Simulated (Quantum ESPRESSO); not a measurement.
# Electron bands of P

A single layer of P with a rectangular cell, 2.1 Å from its lowest to its highest nuclei, with a = 4.627 Å and b = 3.304 Å in the plane. The plot shows bands taken from a PBE calculation by Quantum ESPRESSO (a plane-wave cutoff of 490 eV). Dots are the computed points. Zero is the top of the valence band.

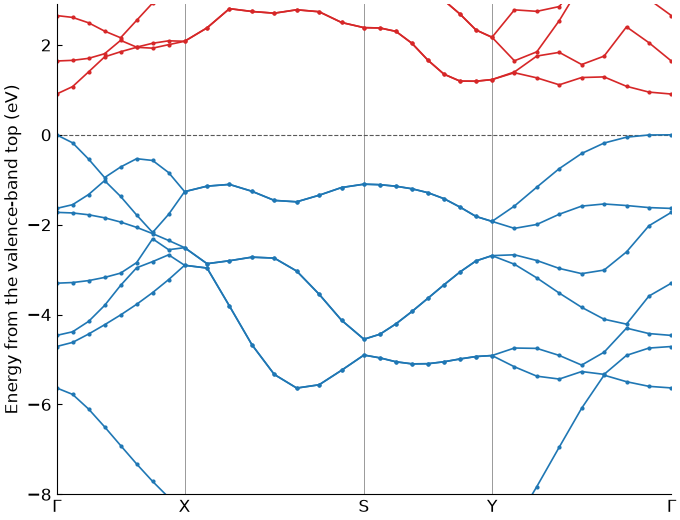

## Read from the plot

1. Where on the path is the highest filled state?
2. Where is the bottom of the conduction band?
3. Is the gap on this path direct, and how large is it?

## Answers

1. At Γ.
2. At Γ.
3. Direct, 0.91 eV.

PBE as a rule gives too small a gap, so the measured one is probably larger.

Wall times in the study that this comes from, which may hold more runs than are used here (Quantum ESPRESSO's pw.x, PBE, P, 4 atoms, cutoff 36 Ry), all on 8 MPI ranks of Intel Xeon 6975P-C (Granite Rapids), shared host:

| run | k-mesh | wall time |
| --- | --- | --- |
| SCF | 8×10×1 | 5.8 s |
| bands at fixed density | – | 2.9 s |

Each time is that of one step. Some steps read the files of earlier runs, which need not all be listed here.

[This study's Quantum ESPRESSO runs used version 7.5.]
